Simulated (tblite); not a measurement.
# C3H6FSi2 (SMILES FC[SiH]C#C[SiH3]) at 3 levels

Aim: a comparison of 3 runs (IPEA1-xTB, GFN2-xTB, GFN1-xTB) of C3H6FSi2. 

The calculation is run with tblite 0.8.0.

17 further runs of the same task are left out: 17 set aside as unsound or not needed.

### 1 Starting point

The species is C3H6FSi2 (12 atoms), meant as a doublet with charge 0. SMILES: `FC[SiH]C#C[SiH3]`. The Si3–C4 distance was set to 2.358 Å, away from the relaxed value.

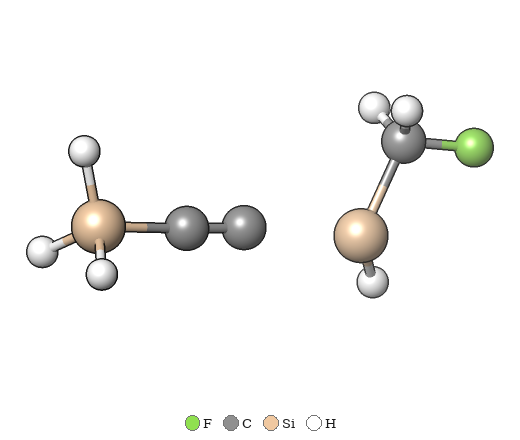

Viewed from a chosen angle; fluorine green, carbon grey, silicon light orange, hydrogen white.

### 2 Energy and gradient at IPEA1-xTB (run 1)

Contents of job.py:

```python
"""IPEA1-xTB energy and gradient with ASE"""
import json
import numpy as np
from ase import Atoms
from ase.units import Bohr
from tblite.ase import TBLite
from ase.units import kcal, mol as mol_
from ase.units import Debye

atoms = Atoms(["F", "C", "Si", "C", "C", "Si", "H", "H", "H", "H", "H", "H"], positions=Bohr * np.array([
    [-1.868204, 1.304981, 8.309538],
    [-1.971345, 0.553512, 5.810602],
    [0.714012, 2.106073, 3.938507],
    [0.778057, 0.653864, -0.273500],
    [1.096665, -0.207624, -2.389048],
    [1.422283, -1.465237, -5.622181],
    [-3.834067, 1.123605, 5.109891],
    [-1.878238, -1.510088, 5.803950],
    [0.957125, 4.795645, 4.449130],
    [0.902269, 0.586798, -7.409370],
    [-0.410619, -3.519728, -5.921022],
    [4.003366, -2.411083, -5.974634],
]))
start = atoms.get_positions()

atoms.calc = TBLite(
    method="IPEA1-xTB",
    multiplicity=2,
    accuracy=0.1,
    spin_polarization=1.0,
    verbosity=0,
)
print(f"E: {atoms.get_potential_energy() / (kcal / mol_):.6f} kcal/mol")
print(f"Dipole: {np.linalg.norm(atoms.get_dipole_moment()) / Debye:.4f} D")
print("Charges:", np.round(atoms.get_charges(), 4))
print("Forces (eV/angstrom):")
for a, F in zip(atoms, atoms.get_forces()):
    print(f"{a.symbol:<2} {F[0]:11.6f} {F[1]:11.6f} {F[2]:11.6f}")
json.dump(dict(energy=atoms.get_potential_energy(), forces=atoms.get_forces().tolist(), dipole=atoms.get_dipole_moment().tolist(), charges=atoms.get_charges().tolist(),
               symbols=atoms.get_chemical_symbols(), start=start.tolist(), final=atoms.positions.tolist()), open("results.json", "w"))
```

Launch:

```bash
python job.py
```

What it wrote:

```text
E: -12284.237020 kcal/mol
Dipole: 1.6382 D
Charges: [-0.198   0.0311  0.2431 -0.058  -0.0588  0.129   0.0655  0.0545 -0.0378
 -0.0567 -0.0572 -0.0568]
Forces (eV/angstrom):
F     0.241556    0.260680    0.199887
C     0.178165    0.137561   -0.786480
Si    0.800961   -1.029727   -3.108617
C    -0.343488    1.736453    4.535988
C     0.071405   -0.309687   -0.855241
Si    0.021344   -0.035610   -0.075141
H    -0.294812   -0.183638   -0.011094
H    -0.209200   -0.125737   -0.044351
H    -0.380435   -0.692765   -0.501619
H     0.144794   -0.615708    0.505809
H     0.532197    0.585451    0.042850
H    -0.762486    0.272727    0.098008
```

Wall time 0.12 s (1 thread of Intel Xeon 6975P-C (Granite Rapids), shared host).

### 3 Energy and forces at GFN2-xTB (run 2)

Contents of input.xyz:

```xyz
12

F     -0.988611     0.690566     4.397218
C     -1.043191     0.292906     3.074838
Si     0.377839     1.114486     2.084168
C      0.411730     0.346010    -0.144730
C      0.580330    -0.109870    -1.264230
Si     0.752640    -0.775370    -2.975130
H     -2.028901     0.594586     2.704038
H     -0.993921    -0.799104     3.071318
H      0.506489     2.537746     2.354378
H      0.477460     0.310520    -3.920870
H     -0.217290    -1.862560    -3.133270
H      2.118490    -1.275890    -3.161640
```

Contents of job.py:

```python
import json
import numpy as np
from tblite.interface import Calculator
from tblite.interface import symbols_to_numbers

symbols = list(map(str, np.loadtxt("input.xyz", skiprows=2, usecols=0, dtype=str, ndmin=1)))
numbers = np.array(symbols_to_numbers(symbols))
positions = np.loadtxt("input.xyz", skiprows=2, usecols=(1, 2, 3), ndmin=2) / 0.529177210903

xtb = Calculator("GFN2-xTB", numbers, positions, charge=0, uhf=1)
xtb.set("accuracy", 0.1)
xtb.add("spin-polarization", 1.0)
sp = xtb.singlepoint()

print(f"E(total): {sp.get('energy') * 27.211386:.8f} eV")
eps = np.atleast_2d(sp.get("orbital-energies")) * 27.211386
occ = np.atleast_2d(sp.get("orbital-occupations"))
filled = occ.sum(axis=0) if eps.shape[0] == 1 else occ[0]
homo = np.nonzero(filled > 0.5)[0].max()
print("  MO   occupation   energy/eV")
for i in range(max(0, homo - 4), min(eps.shape[1], homo + 5)):
    print(f"{i + 1:4d} {filled[i]:10.4f} {eps[0, i]:12.4f}")
mu = sp.get("dipole") * 2.541746
print(f"dipole: {np.linalg.norm(mu):.4f} D, components " + " ".join(f"{c:.4f}" for c in mu))
q = sp.get("charges")
g = sp.get("gradient")
print("atom     charge      dE/dx        dE/dy        dE/dz   (Eh/bohr)")
for i, s in enumerate(symbols):
    print(f"{s:<2}{i + 1:<3} {q[i]:9.4f} {g[i, 0]:12.7f} {g[i, 1]:12.7f} {g[i, 2]:12.7f}")
print(f"gradient norm {np.linalg.norm(g):.6f} Eh/bohr")
out = {k: np.asarray(sp.get(k)).tolist() for k in ("energy", "gradient", "charges", "dipole", "orbital-energies", "orbital-occupations")}
out.update(symbols=symbols, positions=(positions * 0.529177210903).tolist())
json.dump(out, open("results.json", "w"))
```

Launch:

```bash
python job.py
```

What it wrote:

```text
------------------------------------------------------------
  cycle        total energy    energy error   density error
------------------------------------------------------------
      1     -17.20987825539  -1.7413817E+01   2.3983234E-01
      2     -17.37008574314  -1.6020749E-01   1.8895122E-01
      3     -17.45045760615  -8.0371863E-02   1.1095370E-01
      4     -17.30914780650   1.4130980E-01   8.4200779E-02
      5     -17.47796744511  -1.6881964E-01   2.3615739E-02
      6     -17.48506933924  -7.1018941E-03   1.3231288E-02
[... 9 lines of this table left out ...]
     16     -17.48539124309  -2.6011904E-10   3.3856537E-06
     17     -17.48539124312  -2.7345237E-11   5.1187890E-07
------------------------------------------------------------

 total:                                   0.010 sec
E(total): -475.80173048 eV
  MO   occupation   energy/eV
  13     1.0000     -11.5025
  14     1.0000     -10.8073
  15     1.0000     -10.7346
  16     1.0000     -10.6639
  17     1.0000      -8.4611
  18     0.0000      -6.8139
  19     0.0000      -5.8740
  20     0.0000      -5.6153
  21     0.0000      -4.8051
dipole: 0.9671 D, components -0.2975 0.7731 -0.4990
atom     charge      dE/dx        dE/dy        dE/dz   (Eh/bohr)
F 1     -0.2743   -0.0016869   -0.0006312    0.0018726
C 2      0.0212    0.0039001    0.0010030    0.0026834
Si3      0.3899   -0.0092457    0.0229345    0.0532176
C 4     -0.1498   -0.0003583   -0.0110881   -0.0367192
C 5     -0.1298    0.0038175   -0.0105443   -0.0250641
Si6      0.4497   -0.0002634    0.0003591    0.0011408
[... 4 lines of this table left out ...]
H 11    -0.1151    0.0003017    0.0003330    0.0004546
H 12    -0.1142    0.0000551   -0.0000811   -0.0003587
gradient norm 0.075628 Eh/bohr
```

Wall time 0.12 s (1 thread of Intel Xeon 6975P-C (Granite Rapids), shared host).

### 4 Energy and gradient at GFN1-xTB (run 3)

Contents of start.xyz:

```xyz
12

F     -0.988611     0.690566     4.397218
C     -1.043191     0.292906     3.074838
Si     0.377839     1.114486     2.084168
C      0.411730     0.346010    -0.144730
C      0.580330    -0.109870    -1.264230
Si     0.752640    -0.775370    -2.975130
H     -2.028901     0.594586     2.704038
H     -0.993921    -0.799104     3.071318
H      0.506489     2.537746     2.354378
H      0.477460     0.310520    -3.920870
H     -0.217290    -1.862560    -3.133270
H      2.118490    -1.275890    -3.161640
```

Contents of script.py:

```python
import json
import numpy as np
from tblite.interface import Calculator
from tblite.interface import symbols_to_numbers

symbols = list(map(str, np.loadtxt("start.xyz", skiprows=2, usecols=0, dtype=str, ndmin=1)))
numbers = np.array(symbols_to_numbers(symbols))
positions = np.loadtxt("start.xyz", skiprows=2, usecols=(1, 2, 3), ndmin=2) / 0.529177210903

tb = Calculator("GFN1-xTB", numbers, positions, charge=0, uhf=1)
tb.set("verbosity", 0)
tb.set("accuracy", 0.1)
result = tb.singlepoint()

print(f"Energy: {result.get('energy') * 627.5095:.8f} kcal/mol")
eps = np.atleast_2d(result.get("orbital-energies")) * 27.211386
occ = np.atleast_2d(result.get("orbital-occupations"))
filled = occ.sum(axis=0) if eps.shape[0] == 1 else occ[0]
homo = np.nonzero(filled > 0.5)[0].max()
print(f"HOMO {eps[0, homo]:.4f} eV")
if homo + 1 < eps.shape[1]:
    print(f"LUMO {eps[0, homo + 1]:.4f} eV, gap {eps[0, homo + 1] - eps[0, homo]:.4f} eV")
mu = result.get("dipole") * 2.541746
print(f"dipole: {np.linalg.norm(mu):.4f} D, components " + " ".join(f"{c:.4f}" for c in mu))
q = result.get("charges")
g = result.get("gradient")
print("atom     charge      dE/dx        dE/dy        dE/dz   (Eh/bohr)")
for i, s in enumerate(symbols):
    print(f"{s:<2}{i + 1:<3} {q[i]:9.4f} {g[i, 0]:12.7f} {g[i, 1]:12.7f} {g[i, 2]:12.7f}")
print(f"gradient norm {np.linalg.norm(g):.6f} Eh/bohr")
out = {k: np.asarray(result.get(k)).tolist() for k in ("energy", "gradient", "charges", "dipole", "orbital-energies", "orbital-occupations")}
out.update(symbols=symbols, positions=(positions * 0.529177210903).tolist())
json.dump(out, open("results.json", "w"))
```

Launch:

```bash
python script.py
```

What it wrote:

```text
Energy: -11444.97205474 kcal/mol
HOMO -9.2101 eV
LUMO -7.2307 eV, gap 1.9794 eV
dipole: 1.7663 D, components -1.1711 0.8556 1.0081
atom     charge      dE/dx        dE/dy        dE/dz   (Eh/bohr)
F 1     -0.2752   -0.0040832   -0.0029396    0.0003161
C 2      0.1240    0.0055701   -0.0030130    0.0044488
Si3      0.2948   -0.0246068    0.0299310    0.0462807
C 4     -0.1189    0.0073371   -0.0242092   -0.0579724
C 5     -0.0967   -0.0018033    0.0043220    0.0105431
Si6      0.2252   -0.0000227   -0.0012587   -0.0035687
H 7      0.0482    0.0064025    0.0022397    0.0000350
H 8      0.0434    0.0024697    0.0036410   -0.0001531
H 9     -0.0327    0.0080849   -0.0079106    0.0025584
H 10    -0.0702   -0.0009747    0.0046610   -0.0029285
H 11    -0.0712   -0.0037565   -0.0038046    0.0005689
H 12    -0.0707    0.0053828   -0.0016591   -0.0001284
gradient norm 0.090380 Eh/bohr
```

Run time: 0.1 s. Hardware: 1 thread of Intel Xeon 6975P-C (Granite Rapids), shared host.

### 5 Overview of the runs

```
run      level  spin polarization  energy (Eh)  dipole moment (D)  largest force (eV/Å)  wall time
  1  IPEA1-xTB                  1   -19.576178               1.64                 4.869     0.12 s
  2   GFN2-xTB                  1   -17.485391               0.97                 3.018     0.12 s
  3   GFN1-xTB                  –   -18.238723               1.77                 3.253      0.1 s
```

### 6 What came out

```
                                    quantity         value
                         run 3: total energy  -18.23872 Eh
                        run 3: dipole moment        1.77 D
run 3: HOMO energy (as the program lists it)      -9.21 eV
run 3: LUMO energy (as the program lists it)      -7.23 eV
             run 3: largest force on an atom    3.253 eV/Å
```

In words: The dipole moment (its size) runs from 0.97 D (GFN2-xTB) to 1.77 D (GFN1-xTB). Force-field and semi-empirical energies have zeros of their own, so their totals don't compare. All runs together took 0.34 s, the longest 0.12 s.
